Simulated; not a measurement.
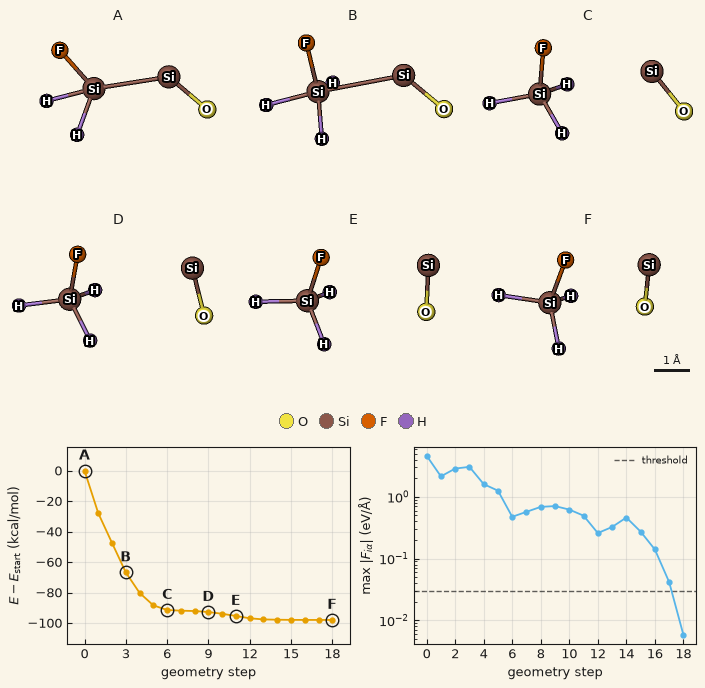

Frames of a relaxation of Si2H3OF, marked on the history of the run. A ball-and-stick model, seen at a tilt.

Level of theory: RKS PBE-D4/def2-SVP. (force threshold 0.03 eV/Å; at most 250 steps)

Question: Describe the path.

Answer: After 18 geometry steps the energy has fallen by 98.0 kcal/mol. The largest force component goes from 4.6 to 0.0058 eV/Å. The F atom moves most after the best rigid fit: 1.09 Å. By element the largest moves are F 1.09 Å, O 0.98 Å, Si 0.67 Å, H 0.66 Å. Some distances before and after: Si–Si 2.359 → 3.382 Å, F–Si 3.265 → 2.453 Å, H–Si 1.420 → 1.503 Å, F–Si 1.603 → 1.686 Å. Bonds break, among them: Si–Si (2.36 → 3.38 Å). Among the angles between lasting bonds that change: H–Si–H 56.6° → 109.3°, F–Si–H 64.5° → 101.6°, H–Si–H 93.2° → 109.3°. Cost: 24 s on 2 threads of Arm Neoverse V1, on a shared host. From step 0 to 3: an H atom moves most (0.58 Å), energy −66.8 kcal/mol. From step 3 to 6: a Si atom moves most (0.42 Å), energy −24.7 kcal/mol. From step 6 to 9: a Si atom moves most (0.42 Å), energy −1.33 kcal/mol. From step 9 to 11: the O atom moves most (0.39 Å), energy −2.61 kcal/mol. From step 11 to 18: the O atom moves most (0.53 Å), energy −2.60 kcal/mol.

```csv
step,"E − E(0), kcal/mol","largest force component, eV/Å"
0,0.00,4.6282
1,-27.96,2.1433
2,-47.48,2.8640
3,-66.80,3.0557
4,-80.23,1.6057
5,-88.42,1.2572
6,-91.46,0.4750
7,-91.93,0.5719
8,-92.15,0.6879
9,-92.79,0.7078
10,-93.95,0.6216
11,-95.40,0.4957
12,-96.91,0.2592
13,-97.65,0.3249
14,-97.85,0.4620
15,-97.96,0.2736
16,-97.99,0.1405
17,-98.00,0.0418
18,-98.00,0.0058
```
